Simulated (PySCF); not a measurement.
**H₄OF₂: spin–spin coupling calculation**

System: H₄OF₂, SMILES O.F.F.
Method: B3LYP/pcJ-1 indirect spin-spin coupling, non-relativistic, gas phase (PySCF 2.14.0).

The geometry comes from this level: PBE0-D3(BJ)/def2-TZVPD. Figures and captions count atoms from 1; the log counts them from 0 in places.

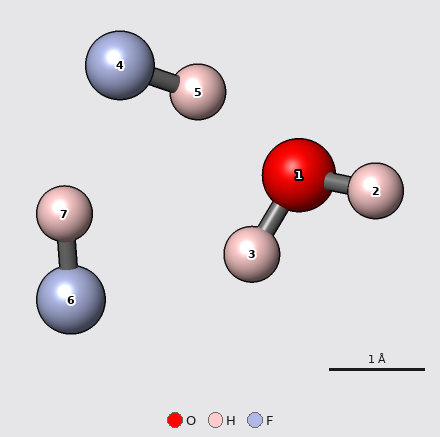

Figure 1. The structure as given in the input (ball-and-stick view, seen at a tilt; atoms are numbered from 1 in the order of the input).

Input:
```
{"job": {"kind": "j", "xc": "B3LYP", "basis": "pcJ-1"}, "charge": 0, "multiplicity": 1, "parts": [{"atoms": "0-2", "charge": 0, "multiplicity": 1}, {"atoms": "3-4", "charge": 0, "multiplicity": 1}, {"atoms": "5-6", "charge": 0, "multiplicity": 1}]}
O     -0.271752     0.357469     0.667345
H      0.390544    -0.300939     0.438314
H     -0.996343    -0.124704     1.094042
F      0.073414     1.713396     2.729753
H      0.089897     1.284858     1.861682
F     -1.828007     0.031451     3.009862
H     -1.202257     0.719758     3.166827
```

The first line tells a small driver script what to run in PySCF; the rest is the geometry in Å.

Launch command:
```bash
OMP_NUM_THREADS=1 python <driver script> task.json out
```

What the program printed:
```
coarse grid: 5744 points
cycle   1  E = -277.1972932755  dE = -3.446e-02  |g| = 9.241e-01  |ddm| = 1.425e+00
cycle   2  E = -277.1000795345  dE =  9.721e-02  |g| = 1.256e+00  |ddm| = 9.418e-01
cycle   3  E = -277.3269395379  dE = -2.269e-01  |g| = 5.025e-02  |ddm| = 5.458e-01
cycle   4  E = -277.3271237647  dE = -1.842e-04  |g| = 3.817e-02  |ddm| = 3.654e-02
cycle   5  E = -277.3273301433  dE = -2.064e-04  |g| = 5.074e-03  |ddm| = 1.705e-02
cycle   6  E = -277.3273334473  dE = -3.304e-06  |g| = 4.954e-04  |ddm| = 2.231e-03
final grid: 55904 points
cycle   7  E = -277.3557982104  dE = -1.431e-04  |g| = 3.427e-03  |ddm| = 1.289e-02
cycle   8  E = -277.3557973460  dE =  8.644e-07  |g| = 3.989e-03  |ddm| = 2.955e-03
cycle   9  E = -277.3557994680  dE = -2.122e-06  |g| = 5.811e-04  |ddm| = 1.802e-03
cycle  10  E = -277.3557995091  dE = -4.111e-08  |g| = 1.830e-04  |ddm| = 2.690e-04
cycle  11  E = -277.3557995133  dE = -4.223e-09  |g| = 3.379e-05  |ddm| = 8.487e-05
cycle  12  E = -277.3557995135  dE = -1.521e-10  |g| = 7.029e-06  |ddm| = 1.619e-05
converged SCF energy = -277.3557995135

Indirect spin-spin couplings (Hz)
  i      j    bonds     total        FC       PSO       DSO        SD
  0 O    1 H    1    -81.957   -69.735   -11.895    -0.153    -0.173
  0 O    2 H    1    -82.126   -72.112    -9.781    -0.199    -0.034
  0 O    3 F   99    -21.659   -28.351     9.105     0.007    -2.419
  0 O    4 H   99      5.915     6.094     0.974    -0.722    -0.431
  0 O    5 F   99      3.135     0.012     3.537     0.006    -0.421
  0 O    6 H   99      0.192     0.176     0.064    -0.100     0.051
  1 H    2 H    2     -7.962    -9.601     7.447    -6.567     0.758
  1 H    3 F   99     -0.944    -1.115     1.050    -1.584     0.704
  1 H    4 H   99     -0.171    -0.296     0.692    -0.704     0.138
  1 H    6 H   99     -0.208     0.004     1.028    -1.226    -0.014
  2 H    3 F   99     -5.311    -5.707     1.345    -0.409    -0.541
  2 H    4 H   99     -0.349    -0.567    -1.396     1.458     0.157
  2 H    5 F   99     -8.775    -9.616    -2.298     2.556     0.583
  2 H    6 H   99      0.168     0.114    -1.815     1.820     0.049
  3 F    4 H    1    326.025   220.065   114.502     2.040   -10.581
  3 F    5 F   99   -112.058   -55.666   -75.777    -0.219    19.604
  3 F    6 H   99    -41.154   -44.400    -3.683     4.395     2.534
  4 H    5 F   99     -1.276    -2.218     1.357     0.336    -0.751
  5 F    6 H    1    379.170   236.230   150.691     1.695    -9.447

== part 1 alone, relaxed ==
coarse grid: 2328 points
cycle   1  E = -76.3259268248  dE =  1.388e-02  |g| = 7.133e-01  |ddm| = 9.771e-01
cycle   2  E = -76.2352768123  dE =  9.065e-02  |g| = 1.027e+00  |ddm| = 8.169e-01
cycle   3  E = -76.4126800008  dE = -1.774e-01  |g| = 2.627e-02  |ddm| = 4.963e-01
cycle   4  E = -76.4127870842  dE = -1.071e-04  |g| = 4.481e-03  |ddm| = 1.217e-02
cycle   5  E = -76.4127896825  dE = -2.598e-06  |g| = 3.970e-04  |ddm| = 1.735e-03
final grid: 21952 points
cycle   6  E = -76.4283512007  dE = -4.343e-05  |g| = 1.629e-03  |ddm| = 4.687e-03
cycle   7  E = -76.4283511382  dE =  6.247e-08  |g| = 1.316e-03  |ddm| = 1.061e-03
cycle   8  E = -76.4283513698  dE = -2.316e-07  |g| = 5.556e-04  |ddm| = 8.009e-04
cycle   9  E = -76.4283514156  dE = -4.581e-08  |g| = 5.836e-06  |ddm| = 2.325e-04
cycle  10  E = -76.4283514156  dE = -6.736e-12  |g| = 1.069e-06  |ddm| = 4.119e-06
converged SCF energy = -76.4283514156

Indirect spin-spin couplings (Hz)
  i      j    bonds     total        FC       PSO       DSO        SD
  0 O    1 H    1    -70.242   -56.615   -13.275    -0.065    -0.287
  0 O    2 H    1    -70.241   -56.614   -13.275    -0.065    -0.287
  1 H    2 H    2     -7.609   -10.001     8.721    -7.164     0.835

== part 2 alone, relaxed ==
coarse grid: 1712 points
cycle   1  E = -100.3927688521  dE = -3.111e-02  |g| = 5.286e-01  |ddm| = 6.930e-01
cycle   2  E = -100.3652224334  dE =  2.755e-02  |g| = 7.305e-01  |ddm| = 5.190e-01
cycle   3  E = -100.4350961012  dE = -6.987e-02  |g| = 2.144e-02  |ddm| = 2.799e-01
cycle   4  E = -100.4351606349  dE = -6.453e-05  |g| = 4.187e-03  |ddm| = 1.050e-02
cycle   5  E = -100.4351626285  dE = -1.994e-06  |g| = 7.833e-05  |ddm| = 1.451e-03
final grid: 16976 points
cycle   6  E = -100.4417514733  dE = -4.271e-05  |g| = 2.724e-03  |ddm| = 5.293e-03
cycle   7  E = -100.4417509406  dE =  5.327e-07  |g| = 3.363e-03  |ddm| = 2.256e-03
cycle   8  E = -100.4417523553  dE = -1.415e-06  |g| = 1.399e-04  |ddm| = 1.264e-03
cycle   9  E = -100.4417523573  dE = -2.024e-09  |g| = 1.003e-05  |ddm| = 4.799e-05
cycle  10  E = -100.4417523573  dE = -1.428e-11  |g| = 1.164e-06  |ddm| = 5.366e-06
converged SCF energy = -100.4417523573

Indirect spin-spin couplings (Hz)
  i      j    bonds     total        FC       PSO       DSO        SD
  0 F    1 H    1    362.287   150.987   218.152     0.319    -7.171
```

Summary:

- outcome: converged
- total energy: −277.355800 hartree
- HOMO: −10.11 eV
- LUMO: 0.16 eV
- dipole moment: 3.02 D
- hardware: 1 CPU thread, shared host
- wall time: 13 s
- peak memory: 0.45 GiB

Hardware used: one thread of Arm Neoverse N1. The machine was shared with other jobs.
